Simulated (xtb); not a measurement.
B2SiN2H8: frequency calculation (part 1 of 2)

- system: B2SiN2H8, SMILES B[SiH2]B(N)N
- method: GFN1-xTB (xtb 6.7.1)

The geometry was optimised with GFN1-xTB.

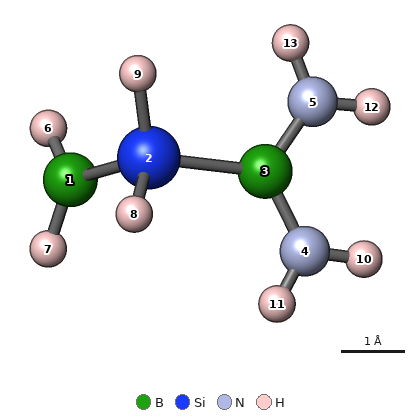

The structure as given in the input (ball-and-stick view, seen on its broad side; atoms are numbered from 1 in the order of the input).

## Key numbers

| quantity | value |
| --- | --- |
| outcome | converged |
| electrons treated | 28 |
| total energy | −15.403630 hartree |
| dispersion energy | −0.004350 hartree |
| basis functions | 42 |
| HOMO | −10.96 eV |
| LUMO | −8.58 eV |
| zero-point energy | 0.090923 hartree |
| dipole moment | 3.39 D |
| wavenumbers, lowest and highest | 18 and 3620 cm⁻¹ |
| hardware | 1 thread of Intel Xeon @ 2.50GHz (Skylake/Cascade Lake), 189 GiB of memory available, shared host |
| wall time | 2.1 s |
| peak memory | 0.07 GiB |

Settings chosen away from the usual ones: method = gfn1-xtb; task = frequencies; x = {"symmetry_threshold": 0.05}; geo = {"prev": "A"}.

## Input file (start.xyz)
```
13

B     -2.129186     0.726853     0.766467
Si    -0.704515    -0.613378     0.956378
B      0.745177    -0.170153    -0.339162
N      0.698201    -0.594709    -1.697437
N      1.878637     0.600937     0.045649
H     -2.139086     1.789977     1.327052
H     -2.989620     0.675399    -0.071811
H     -1.208008    -1.963802     0.717115
H     -0.172329    -0.653578     2.316568
H      1.430308    -0.402990    -2.356498
H     -0.051836    -1.149344    -2.064324
H      2.632411     0.817026    -0.580666
H      2.009837     0.937760     0.980641
```

## File input.inp
```
$symmetry
   desy=0.05
$end
```

Run as:
```bash
xtb --hess -I input.inp --gfn 1 --parallel 1 -- start.xyz > run.log 2> xtb.err
```

## Log
```
* xtb version 6.7.1
   ID    Z sym.   atoms
    1    5 B      1, 3
    2   14 Si     2
    3    7 N      4, 5
    4    1 H      6-13

           -------------------------------------------------
          |                Calculation Setup                |
           -------------------------------------------------

          program call               : xtb --hess -I input.inp --gfn 1 --parallel 1 -- start.xyz
          coordinate file            : start.xyz
          omp threads                :                     1

           -------------------------------------------------
          |                 G F N 1 - x T B                 |
           -------------------------------------------------

      * Hamiltonian:
        H0-scaling (s, p, d)           1.850000    2.250000    2.000000
        zeta-weighting                 0.000000
      * Dispersion:
        s8                             2.400000
        a1                             0.630000
        a2                             5.000000
        s9                             0.000000
      * Repulsion:
        kExp                           1.500000
        rExp                           1.000000
      * Coulomb:
        alpha                          2.000000
        third order                    atomic
        anisotropic                    false
      * Halogen bond correction:
        rad-scale                      1.300000
        damping                        0.440000

          ...................................................
          :                      SETUP                      :
          :.................................................:
          :  # basis functions                  42          :
          :  # atomic orbitals                  41          :
          :  # shells                           27          :
          :  # electrons                        28          :
          :  # halogen bonds                     0          :
          :  max. iterations                   250          :
          :  Hamiltonian                  GFN1-xTB          :
          :  restarted?                      false          :
          :  GBSA solvation                  false          :
          :  PC potential                    false          :
          :  electronic temp.          300.0000000     K    :
          :  accuracy                    1.0000000          :
          :  -> integral cutoff          0.2500000E+02      :
          :  -> integral neglect         0.1000000E-07      :
          :  -> SCF convergence          0.1000000E-05 Eh   :
          :  -> wf. convergence          0.2000000E-04 e    :
          :  Broyden damping             0.4000000          :
          :  net charge                          0          :
          :  unpaired electrons                  0          :
          ...................................................

 iter      E             dE          RMSdq      gap      omega  full diag
   1    -15.5486945 -0.155487E+02  0.719E+00    1.58       0.0  T
   2    -15.5822868 -0.335923E-01  0.428E+00    2.41       1.0  T
   3    -15.5838503 -0.156349E-02  0.660E-01    2.28       1.0  T
   4    -15.5853030 -0.145268E-02  0.156E-01    2.36       1.0  T
   5    -15.5853897 -0.867263E-04  0.191E-02    2.37       1.4  T
   6    -15.5853917 -0.199521E-05  0.269E-03    2.38      10.3  T
   7    -15.5853917 -0.247487E-07  0.797E-04    2.37      34.8  T
   8    -15.5853917 -0.957320E-09  0.264E-04    2.38     104.9  T
   9    -15.5853917 -0.181632E-10  0.345E-05    2.38     803.8  T
  10    -15.5853917 -0.399503E-11  0.732E-06    2.38    3788.4  T

   *** convergence criteria satisfied after 10 iterations ***

         #    Occupation            Energy/Eh            Energy/eV
      -------------------------------------------------------------
         1        2.0000           -0.7539229             -20.5153
       ...           ...                  ...                  ...
         8        2.0000           -0.5033540             -13.6970
         9        2.0000           -0.4672122             -12.7135
        10        2.0000           -0.4555552             -12.3963
        11        2.0000           -0.4505441             -12.2599
        12        2.0000           -0.4305989             -11.7172
        13        2.0000           -0.4035672             -10.9816
        14        2.0000           -0.4025929             -10.9551 (HOMO)
        15                         -0.3153121              -8.5801 (LUMO)
        16                         -0.2210248              -6.0144
        17                         -0.1705818              -4.6418
        18                         -0.1595398              -4.3413
        19                         -0.1186235              -3.2279
       ...                                ...                  ...
        41                          1.4194135              38.6242
      -------------------------------------------------------------
                  HL-Gap            0.0872808 Eh            2.3750 eV
             Fermi-level           -0.3589525 Eh           -9.7676 eV

 SCC (total)                   0 d,  0 h,  0 min,  0.031 sec
 SCC setup                      ...        0 min,  0.000 sec (  0.901%)
 Dispersion                     ...        0 min,  0.000 sec (  0.361%)
 classical contributions        ...        0 min,  0.000 sec (  0.127%)
 integral evaluation            ...        0 min,  0.007 sec ( 23.032%)
 iterations                     ...        0 min,  0.008 sec ( 25.843%)
 molecular gradient             ...        0 min,  0.015 sec ( 48.496%)
 printout                       ...        0 min,  0.000 sec (  1.105%)

         :::::::::::::::::::::::::::::::::::::::::::::::::::::
         ::                     SUMMARY                     ::
         :::::::::::::::::::::::::::::::::::::::::::::::::::::
         :: total energy             -15.403630173187 Eh    ::
         :: gradient norm              0.000028622379 Eh/a0 ::
         :: HOMO-LUMO gap              2.375031923555 eV    ::
         ::.................................................::
         :: SCC energy               -15.585391741273 Eh    ::
         :: -> electrostatic           0.035095286527 Eh    ::
         :: repulsion energy           0.186111472585 Eh    ::
         :: dispersion energy         -0.004349904499 Eh    ::
         :: halogen bond corr.         0.000000000000 Eh    ::
         :: add. restraining           0.000000000000 Eh    ::
         :: total charge              -0.000000000000 e     ::
         :::::::::::::::::::::::::::::::::::::::::::::::::::::

           -------------------------------------------------
          |                Numerical Hessian                |
           -------------------------------------------------
step length          :   0.00500
SCC accuracy         :   0.30000
Hessian scale factor :   1.00000
frozen atoms in %    :   0.00000    0
RMS gradient         :   0.00003
estimated CPU  time      0.03 min

writing file <hessian>.

 projected vibrational frequencies (cm⁻¹)
eigval :       -0.00    -0.00    -0.00     0.00     0.00     0.00
eigval :       18.11    88.19   132.65   186.78   284.70   308.83
eigval :      371.30   395.73   423.20   459.61   517.96   526.83
eigval :      552.27   632.83   682.86   703.98   751.25   829.62
eigval :      883.77   902.09  1208.21  1217.48  1277.59  1522.45
eigval :     1530.70  2157.04  2161.26  2429.19  2448.24  3533.53
eigval :     3534.87  3618.11  3619.57
           -------------------------------------------------
          |                Property Printout                |
           -------------------------------------------------

    * Orbital Energies and Occupations

         #    Occupation            Energy/Eh            Energy/eV
      -------------------------------------------------------------
         1        2.0000           -0.7539229             -20.5153
         2        2.0000           -0.7473936             -20.3376
         3        2.0000           -0.6254731             -17.0200
         4        2.0000           -0.5732979             -15.6002
         5        2.0000           -0.5623202             -15.3015
         6        2.0000           -0.5514906             -15.0068
         7        2.0000           -0.5426649             -14.7667
         8        2.0000           -0.5033540             -13.6970
         9        2.0000           -0.4672121             -12.7135
        10        2.0000           -0.4555552             -12.3963
        11        2.0000           -0.4505441             -12.2599
        12        2.0000           -0.4305989             -11.7172
        13        2.0000           -0.4035672             -10.9816
        14        2.0000           -0.4025929             -10.9551 (HOMO)
        15                         -0.3153120              -8.5801 (LUMO)
        16                         -0.2210247              -6.0144
        17                         -0.1705817              -4.6418
        18                         -0.1595398              -4.3413
        19                         -0.1186235              -3.2279
        20                         -0.1156425              -3.1468
        21                         -0.1089430              -2.9645
        22                         -0.0758479              -2.0639
        23                         -0.0710143              -1.9324
        24                         -0.0574814              -1.5641
        25                         -0.0546714              -1.4877
       ...                                ...                  ...
        41                          1.4194135              38.6242
      -------------------------------------------------------------
                  HL-Gap            0.0872808 Eh            2.3750 eV
             Fermi-level           -0.3589525 Eh           -9.7676 eV

  Mulliken/CM5 charges         n(s)   n(p)   n(d)
     1B     0.12908 -0.09501   1.065  1.806  0.000
     2Si    0.03157 -0.09474   1.355  2.157  0.457
     3B     0.27491  0.22123   0.906  1.819  0.000
     4N    -0.48759 -0.87304   1.431  4.057  0.000
     5N    -0.48652 -0.87203   1.431  4.055  0.000
     6H    -0.06625  0.03475   1.066  0.000  0.000
     7H    -0.06661  0.03435   1.067  0.000  0.000
     8H    -0.07721  0.01115   1.077  0.000  0.000
     9H    -0.07804  0.01033   1.078  0.000  0.000
    10H     0.20736  0.40684   0.793  0.000  0.000
    11H     0.20578  0.40449   0.794  0.000  0.000
    12H     0.20744  0.40691   0.793  0.000  0.000
    13H     0.20608  0.40477   0.794  0.000  0.000

Wiberg/Mayer (AO) data.
largest (>0.10) Wiberg bond orders for each atom
```
